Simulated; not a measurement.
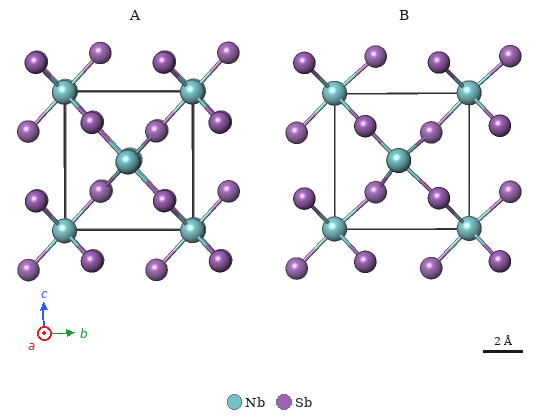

Two geometries of a crystal of NbSb$_{2}$ (built on the MgH2-136 type type), drawn at one scale. One is the start of a relaxation, the other its converged end. Style: ball-and-stick. Shown: the cell of the calculation, reduced to other axes, along the a axis. Lengths and directions refer to the drawn axes.

These are results of DFT, PBEsol, plane waves, PAW, not measurements. Settings: plane-wave cutoff 420 eV; k-point mesh 4 × 4 × 6; occupations fermi dirac; smearing width 0.05 eV; no spin polarisation; cell and atoms relaxed; force threshold 0.01 eV/Å; at most 120 steps.

Question: Which geometry has the lower energy?

Answer: Structure A is the relaxed one. Case: shaken. After 10 accepted moves (11 points after the start) the energy has fallen by 146 meV per atom. The largest force component goes from 3.5 to 0.00089 eV/Å. The pressure goes from 0.24 to 0.00 GPa. At 1 point the geometry stayed and the basis and grid were re-selected for the new cell (energy shift of 0.1 meV per atom at most each time). The largest move relative to the cell is that of a Nb atom, 0.19 Å along [−3 3 −1]. Largest moves by element: Nb 0.19 Å, Sb 0.17 Å. The drawn cell changes as follows: a 3.410 → 3.444 Å (+1.0 %), b 6.966 → 6.624 Å (−4.9 %), c 7.021 → 7.169 Å (+2.1 %), α 89.8° → 90.0°, β 88.2° → 90.0°, γ 88.1° → 90.0°; the volume changes by −1.8 %. Some distances before and after: Nb–Sb 2.477 → 2.758 Å, Nb–Sb 2.987 → 2.733 Å, Nb–Sb 2.515 → 2.733 Å, Nb–Sb 2.937 → 2.733 Å. Bond angles that change, for instance: Sb–Nb–Sb 168.3° → 180.0°, Sb–Nb–Sb 112.7° → 101.9°, Sb–Nb–Sb 169.3° → 180.0°. The space group (tolerance 0.01 Å) goes from P1 (No. 1) to Pnnm (No. 58).

The PBEsol relaxation behind this (6 atoms in its input) took 3.1 min of wall time on 2 threads of Arm Neoverse V2, with a peak memory of 0.61 GiB. Command: `dft run input.yaml --threads 2 --pin off --max-ram 2211MiB --backend cpu --events-out ev --progress --plain --runs-dir out`. The host was shared, and the program was a development build.
